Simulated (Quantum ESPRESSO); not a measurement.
## Carriers in ZnSe

How do electrons and holes move in ZnSe? Find the band edges, their curvature and the transport coefficients against doping.

Program: Quantum ESPRESSO 7.5. Level of theory: DFT PBEsol, scalar-relativistic, plane waves, GBRV ultrasoft pseudopotentials. Results are calculated unless marked as measured.

## Step 1: The starting structure

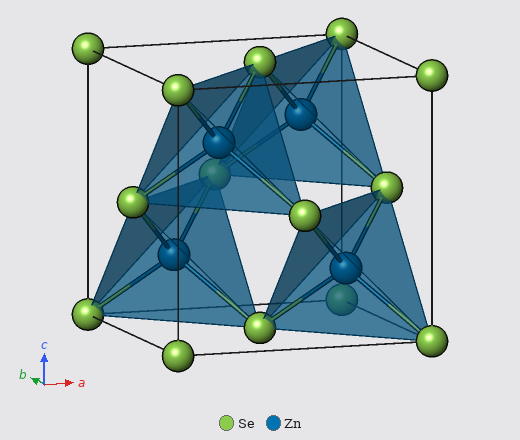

The starting structure, seen slightly off an axis (selenium green, zinc blue). This picture shows the conventional cell, with its axes. Bonds to atoms that aren't drawn are left out. Some periodic images of atoms are drawn too.

## Step 2: A first look on a coarse mesh

A cheap first run: it tells metal from semiconductor and sets the mesh and the occupations of what follows.

probe.in reads:

```
&control
   calculation = 'scf'
   prefix = 'x'
   outdir = './tmp'
   pseudo_dir = './pseudo'
   tprnfor = .true.
   tstress = .true.
   verbosity = 'high'
/
&system
   ibrav = 0
   nat = 2
   ntyp = 2
   ecutwfc = 45.0
   ecutrho = 270.0
   occupations = 'smearing'
   smearing = 'gaussian'
   degauss = 0.01
/
&electrons
   conv_thr = 1.0d-07
   mixing_beta = 0.7
   electron_maxstep = 100
/
ATOMIC_SPECIES
 Se     78.9710  Se.upf
 Zn     65.3800  Zn.upf
CELL_PARAMETERS angstrom
     0.000000000    2.834000000    2.834000000
     2.834000000    0.000000000    2.834000000
     2.834000000    2.834000000    0.000000000
ATOMIC_POSITIONS crystal
 Se     0.000000000   0.000000000   0.000000000
 Zn     0.250000000   0.250000000   0.250000000
K_POINTS automatic
 6 6 6 0 0 0
```

Launch:

```sh
$ OMP_NUM_THREADS=1 mpirun -n 4 pw.x -nk 4 -in probe.in > probe.out
```

The program printed:

```text
Program PWSCF v.7.5

     This program is part of the open-source Quantum ESPRESSO suite
     for quantum simulation of materials; please cite
         "P. Giannozzi et al., J. Phys.:Condens. Matter 21 395502 (2009);
         "P. Giannozzi et al., J. Phys.:Condens. Matter 29 465901 (2017);
         "P. Giannozzi et al., J. Chem. Phys. 152 154105 (2020);
     in publications or presentations arising from this work. More details at

     Message from routine setup:
     using ibrav=0 with symmetry is DISCOURAGED, use correct ibrav instead

     G-vector sticks info
     --------------------
     sticks:   dense  smooth     PW     G-vecs:    dense   smooth      PW
     Sum        1069     721    211                23049    12507    2109

     Using Slab Decomposition

     bravais-lattice index     =            0
     lattice parameter (alat)  =       7.5738  a.u.
     unit-cell volume          =     307.2035 (a.u.)^3
     number of atoms/cell      =            2
     number of atomic types    =            2
     number of electrons       =        26.00
     number of Kohn-Sham states=           17
     kinetic-energy cutoff     =      45.0000  Ry
     charge density cutoff     =     270.0000  Ry
     scf convergence threshold =      1.0E-07
     mixing beta               =       0.7000
     number of iterations used =            8  plain     mixing
     Exchange-correlation= SLA  PW   PSX  PSC
                           (   1   4  10   8   0   0   0)

     celldm(1)=   7.573798  celldm(2)=   0.000000  celldm(3)=   0.000000
     celldm(4)=   0.000000  celldm(5)=   0.000000  celldm(6)=   0.000000

     crystal axes: (cart. coord. in units of alat)
               a(1) = (   0.000000   0.707107   0.707107 )
               a(2) = (   0.707107   0.000000   0.707107 )
               a(3) = (   0.707107   0.707107   0.000000 )

     reciprocal axes: (cart. coord. in units 2 pi/alat)
               b(1) = ( -0.707107  0.707107  0.707107 )
               b(2) = (  0.707107 -0.707107  0.707107 )
               b(3) = (  0.707107  0.707107 -0.707107 )

     PseudoPot. # 1 for Se read from file:
     ./pseudo/Se.upf
     Pseudo is Ultrasoft + core correction, Zval =  6.0
     Using radial grid of  877 points,  6 beta functions with:
                l(1) =   0
                l(2) =   0
                l(3) =   1
                l(4) =   1
                l(5) =   2
                l(6) =   2
     Q(r) pseudized with  8 coefficients,  rinner =    1.300   1.300   1.300
                                                       1.300   1.300

     PseudoPot. # 2 for Zn read from file:
     ./pseudo/Zn.upf
     Pseudo is Ultrasoft, Zval = 20.0
     Using radial grid of  943 points,  6 beta functions with:
                l(1) =   0
                l(2) =   0
                l(3) =   1
                l(4) =   1
                l(5) =   2
                l(6) =   2
     Q(r) pseudized with  8 coefficients,  rinner =    1.100   1.100   1.100
                                                       1.100   1.100

     atomic species   valence    mass     pseudopotential
     Se                6.00    78.97100     Se( 1.00)
     Zn               20.00    65.38000     Zn( 1.00)

     24 Sym. Ops. (no inversion) found

                                    s                        frac. trans.

      isym =  1     identity

 cryst.   s( 1) = (     1          0          0      )
                  (     0          1          0      )
                  (     0          0          1      )

 cart.    s( 1) = (  1.0000000 -0.0000000  0.0000000 )
                  ( -0.0000000  1.0000000  0.0000000 )
                  ( -0.0000000  0.0000000  1.0000000 )

      isym =  2     180 deg rotation - cart. axis [0,0,1]

 cryst.   s( 2) = (     0          1         -1      )
                  (     1          0         -1      )
                  (     0          0         -1      )

 cart.    s( 2) = ( -1.0000000  0.0000000  0.0000000 )
                  (  0.0000000 -1.0000000  0.0000000 )
                  (  0.0000000 -0.0000000  1.0000000 )

      isym =  3     180 deg rotation - cart. axis [0,1,0]

 cryst.   s( 3) = (     0         -1          1      )
                  (     0         -1          0      )
                  (     1         -1          0      )

 cart.    s( 3) = ( -1.0000000 -0.0000000 -0.0000000 )
                  (  0.0000000  1.0000000 -0.0000000 )
                  (  0.0000000  0.0000000 -1.0000000 )

      isym =  4     180 deg rotation - cart. axis [1,0,0]

 cryst.   s( 4) = (    -1          0          0      )
                  (    -1          0          1      )
                  (    -1          1          0      )

 cart.    s( 4) = (  1.0000000  0.0000000 -0.0000000 )
                  ( -0.0000000 -1.0000000 -0.0000000 )
                  ( -0.0000000 -0.0000000 -1.0000000 )

      isym =  5     120 deg rotation - cart. axis [-1,-1,-1]

 cryst.   s( 5) = (     0          0          1      )
[...]
cart.    s( 5) = (  0.0000000  1.0000000 -0.0000000 )
[...]
isym =  6     120 deg rotation - cart. axis [-1,1,1]

 cryst.   s( 6) = (     1         -1          0      )
[...]
cart.    s( 6) = ( -0.0000000 -1.0000000 -0.0000000 )
[...]
isym =  7     120 deg rotation - cart. axis [1,1,-1]

 cryst.   s( 7) = (    -1          1          0      )
[...]
cart.    s( 7) = ( -0.0000000  1.0000000  0.0000000 )
[...]
isym =  8     120 deg rotation - cart. axis [1,-1,1]

 cryst.   s( 8) = (     0          0         -1      )
[...]
cart.    s( 8) = (  0.0000000 -1.0000000  0.0000000 )
[...]
isym =  9     120 deg rotation - cart. axis [1,1,1]

 cryst.   s( 9) = (     0          1          0      )
[...]
cart.    s( 9) = ( -0.0000000  0.0000000  1.0000000 )
[...]
isym = 10     120 deg rotation - cart. axis [-1,1,-1]

 cryst.   s(10) = (    -1          0          1      )
[...]
cart.    s(10) = (  0.0000000 -0.0000000  1.0000000 )
[...]
isym = 11     120 deg rotation - cart. axis [1,-1,-1]

 cryst.   s(11) = (     1          0         -1      )
[...]
cart.    s(11) = (  0.0000000  0.0000000 -1.0000000 )
[...]
isym = 12     120 deg rotation - cart. axis [-1,-1,1]

 cryst.   s(12) = (     0         -1          0      )
[...]
cart.    s(12) = ( -0.0000000 -0.0000000 -1.0000000 )
[...]
1.0000   1.0000   1.0000   1.0000   1.0000   0.0000   0.0000   0.0000
     0.0000

          k = 0.2357 0.2357-0.2357 (  1561 PWs)   bands (ev):

  -118.6865 -73.0148 -73.0146 -73.0146  -6.4923  -0.2645  -0.2645  -0.1714
     0.0421   0.0421   2.1253   5.5389   5.5389   8.8047  12.6351  12.6351
    13.6667

     occupation numbers
     1.0000   1.0000   1.0000   1.0000   1.0000   1.0000   1.0000   1.0000
     1.0000   1.0000   1.0000   1.0000   1.0000   0.0000   0.0000   0.0000
     0.0000

          k =-0.3536-0.3536 0.3536 (  1568 PWs)   bands (ev):

  -118.6865 -73.0147 -73.0146 -73.0146  -6.2658  -0.2483  -0.2483   0.0540
     0.0540   0.1922   0.9444   5.3497   5.3497   8.6664  12.5365  12.5365
    14.6200

     occupation numbers
     1.0000   1.0000   1.0000   1.0000   1.0000   1.0000   1.0000   1.0000
     1.0000   1.0000   1.0000   1.0000   1.0000   0.0000   0.0000   0.0000
     0.0000

          k = 0.2357 0.0000-0.0000 (  1551 PWs)   bands (ev):

[...]
13.0866

     occupation numbers
[...]
0.0000

          k = 0.3536 0.1179-0.1179 (  1560 PWs)   bands (ev):

[...]
13.7387

     occupation numbers
[...]
0.0000

          k =-0.2357-0.4714 0.4714 (  1567 PWs)   bands (ev):

[...]
14.1162

     occupation numbers
[...]
0.0000

          k =-0.1179-0.3536 0.3536 (  1569 PWs)   bands (ev):

[...]
13.8096

     occupation numbers
[...]
0.0000

          k = 0.0000-0.2357 0.2357 (  1558 PWs)   bands (ev):

[...]
occupation numbers
[...]
k = 0.4714 0.0000-0.0000 (  1580 PWs)   bands (ev):

[...]
occupation numbers
[...]
k =-0.1179-0.5893 0.5893 (  1582 PWs)   bands (ev):

[...]
occupation numbers
[...]
k =-0.0000-0.4714 0.4714 (  1568 PWs)   bands (ev):

[...]
occupation numbers
[...]
k =-0.7071 0.0000 0.0000 (  1588 PWs)   bands (ev):

[...]
17.3984

     occupation numbers
[...]
0.0000

          k =-0.2357-0.4714 0.7071 (  1564 PWs)   bands (ev):

[...]
15.2684

     occupation numbers
[...]
0.0000

          k =-0.1179-0.3536 0.5893 (  1566 PWs)   bands (ev):

  -118.6865 -73.0147 -73.0147 -73.0146  -6.0625  -0.2245  -0.1686  -0.0018
     0.0290   0.2778   1.4415   3.3509   4.3220  10.9416  11.6663  13.2690
    15.0927

     occupation numbers
     1.0000   1.0000   1.0000   1.0000   1.0000   1.0000   1.0000   1.0000
     1.0000   1.0000   1.0000   1.0000   1.0000   0.0000   0.0000   0.0000
     0.0000

          k =-0.7071 0.2357 0.0000 (  1578 PWs)   bands (ev):

  -118.6865 -73.0148 -73.0148 -73.0146  -5.9908  -0.2412  -0.1197  -0.0468
     0.0499   0.3054   1.4827   3.5673   3.6345  10.5688  10.9701  14.3945
    14.7211

     occupation numbers
     1.0000   1.0000   1.0000   1.0000   1.0000   1.0000   1.0000   1.0000
     1.0000   1.0000   1.0000   1.0000   1.0000   0.0000   0.0000   0.0000
     0.0000

     the Fermi energy is     6.8303 ev

!    total energy              =    -504.64260632 Ry
     estimated scf accuracy    <       0.00000003 Ry
     smearing contrib. (-TS)   =      -0.00000000 Ry
     internal energy E=F+TS    =    -504.64260632 Ry

     The total energy is F=E-TS. E is the sum of the following terms:
     one-electron contribution =    -469.91825940 Ry
     hartree contribution      =     241.04608399 Ry
     xc contribution           =     -71.17038320 Ry
     ewald contribution        =    -204.60004771 Ry

     convergence has been achieved in   6 iterations

     Forces acting on atoms (cartesian axes, Ry/au):

     atom    1 type  1   force =     0.00000000   -0.00000000   -0.00000000
     atom    2 type  2   force =     0.00000000    0.00000000   -0.00000000
     The non-local contrib.  to forces
     atom    1 type  1   force =    -0.00000000   -0.00000000   -0.00000000
     atom    2 type  2   force =    -0.00000000   -0.00000000    0.00000000
     The ionic contribution  to forces
     atom    1 type  1   force =    -0.00000000    0.00000000   -0.00000000
     atom    2 type  2   force =     0.00000000   -0.00000000    0.00000000
     The local contribution  to forces
     atom    1 type  1   force =     0.00000000    0.00000000    0.00000000
     atom    2 type  2   force =    -0.00000000   -0.00000000   -0.00000000
     The core correction contribution to forces
     atom    1 type  1   force =     0.00000000    0.00000000   -0.00000000
     atom    2 type  2   force =     0.00000000    0.00000000    0.00000000
     The Hubbard contrib.    to forces
     atom    1 type  1   force =     0.00000000    0.00000000    0.00000000
     atom    2 type  2   force =     0.00000000    0.00000000    0.00000000
     The SCF correction term to forces
     atom    1 type  1   force =    -0.00000000   -0.00000000   -0.00000000
     atom    2 type  2   force =    -0.00000000    0.00000000    0.00000000

     Total force =     0.000000     Total SCF correction =     0.000000

     Computing stress (Cartesian axis) and pressure

          total   stress  (Ry/bohr**3)                   (kbar)     P=      -11.02
  -0.00007489  -0.00000000   0.00000000          -11.02       -0.00        0.00
  -0.00000000  -0.00007489  -0.00000000           -0.00      -11.02       -0.00
  -0.00000000   0.00000000  -0.00007489           -0.00        0.00      -11.02

     kinetic stress (kbar)  14888.95     -0.00     -0.00
                                0.00  14888.95     -0.00
                               -0.00     -0.00  14888.95

     local   stress (kbar) -14638.91      0.00      0.00
                                0.00 -14638.91      0.00
                                0.00      0.00 -14638.91

     nonloc. stress (kbar)   1324.33      0.00     -0.00
                                0.00   1324.33      0.00
                               -0.00      0.00   1324.33

     hartree stress (kbar)  38475.15      0.00      0.00
                                0.00  38475.15      0.00
                                0.00      0.00  38475.15

     exc-cor stress (kbar)   4590.47      0.00     -0.00
                                0.00   4590.47     -0.00
                               -0.00     -0.00   4590.47

     corecor stress (kbar) -11993.27     -0.00     -0.00
                               -0.00 -11993.27     -0.00
                               -0.00     -0.00 -11993.27

     ewald   stress (kbar) -32657.73      0.00      0.00
                                0.00 -32657.73      0.00
                                0.00      0.00 -32657.73

     hubbard stress (kbar)      0.00      0.00      0.00
                                0.00      0.00      0.00
                                0.00      0.00      0.00

     DFT-D   stress (kbar)      0.00      0.00      0.00
[...]
XDM     stress (kbar)      0.00      0.00      0.00
[...]
dft-nl  stress (kbar)      0.00      0.00      0.00
                                0.00      0.00      0.00
                                0.00      0.00      0.00

     TS-vdW  stress (kbar)      0.00      0.00      0.00
                                0.00      0.00      0.00
                                0.00      0.00      0.00

     MDB     stress (kbar)      0.00      0.00      0.00
                                0.00      0.00      0.00
                                0.00      0.00      0.00

     3D-RISM stress (kbar)      0.00      0.00      0.00
                                0.00      0.00      0.00
                                0.00      0.00      0.00

     Writing all to output data dir ./tmp/x.save/ :
     XML data file, charge density, pseudopotentials, collected wavefunctions

   JOB DONE.
```

Wall time 3.6 s (4 MPI ranks of Arm Neoverse V1, shared host); peak memory 0.08 GiB; 14 s of CPU time.

This step gave:

| Quantity | Value |
| --- | --- |
| free energy | -6866.0124 eV |
| energy per atom | -3433.0062 eV |
| volume per atom | 22.76 Å³ |
| pressure | -1.102 GPa |
| gap on the ground-state mesh | 1.159 eV |

The cell starts stretched (-1.1 GPa), and the mesh shows a gap of 1.16 eV.

[end of part 1 of 5]

[Launcher and loader lines and one remark on files are left out of these logs.]

[Logs are printed without paths, hosts, clocks, repeated set-up lines and the standing remarks that a program may print on its own settings, such as how far it seeks lower states.]

[Hosts, paths, dates, database ids (printed as entryN), source tags and the programs' standing remarks are cut or masked in the printed files.]
